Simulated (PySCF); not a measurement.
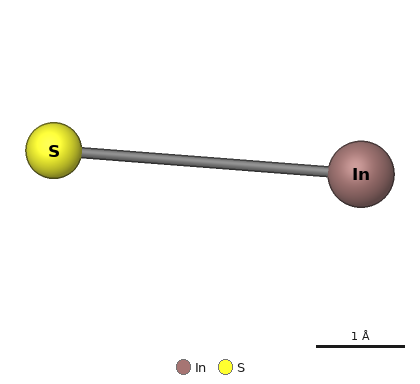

A diatomic species, drawn at its HF/3-21G (UHF) bond length. Charge +1, triplet. Singly occupied orbitals: π↑↑. Program: PySCF 2.14.0; non-relativistic.

Give the equilibrium distance, the harmonic wavenumber and the dissociation energy to ground-configuration atoms with BP86/3-21G (UKS); CAM-B3LYP/3-21G (UKS); CCSD(T)/3-21G (UHF); CCSD/3-21G (UHF); HF/3-21G (UHF); PBE/3-21G (UKS); PBE0/3-21G (UKS); SCS-MP2/3-21G (UHF); r2SCAN/3-21G (UKS); revPBE/3-21G (UKS).

The species is InS(+).

```json
{"level": "BP86/3-21G (UKS)", "r_e (Å)": "3.214", "ω_e (cm⁻¹)": "122", "D_e (eV)": "0.54"}
{"level": "CAM-B3LYP/3-21G (UKS)", "r_e (Å)": "3.254", "ω_e (cm⁻¹)": "111", "D_e (eV)": "0.44"}
{"level": "CCSD(T)/3-21G (UHF)", "r_e (Å)": "3.490", "ω_e (cm⁻¹)": "82", "D_e (eV)": "0.32"}
{"level": "CCSD/3-21G (UHF)", "r_e (Å)": "3.500", "ω_e (cm⁻¹)": "81", "D_e (eV)": "0.31"}
{"level": "HF/3-21G (UHF)", "r_e (Å)": "3.543", "ω_e (cm⁻¹)": "77", "D_e (eV)": "0.27"}
{"level": "PBE/3-21G (UKS)", "r_e (Å)": "3.216", "ω_e (cm⁻¹)": "122", "D_e (eV)": "0.57"}
{"level": "PBE0/3-21G (UKS)", "r_e (Å)": "3.233", "ω_e (cm⁻¹)": "117", "D_e (eV)": "0.49"}
{"level": "SCS-MP2/3-21G (UHF)", "r_e (Å)": "3.505", "ω_e (cm⁻¹)": "81", "D_e (eV)": "0.30"}
{"level": "r2SCAN/3-21G (UKS)", "r_e (Å)": "3.199", "ω_e (cm⁻¹)": "124", "D_e (eV)": "0.49"}
{"level": "revPBE/3-21G (UKS)", "r_e (Å)": "3.281", "ω_e (cm⁻¹)": "110", "D_e (eV)": "0.48"}
```
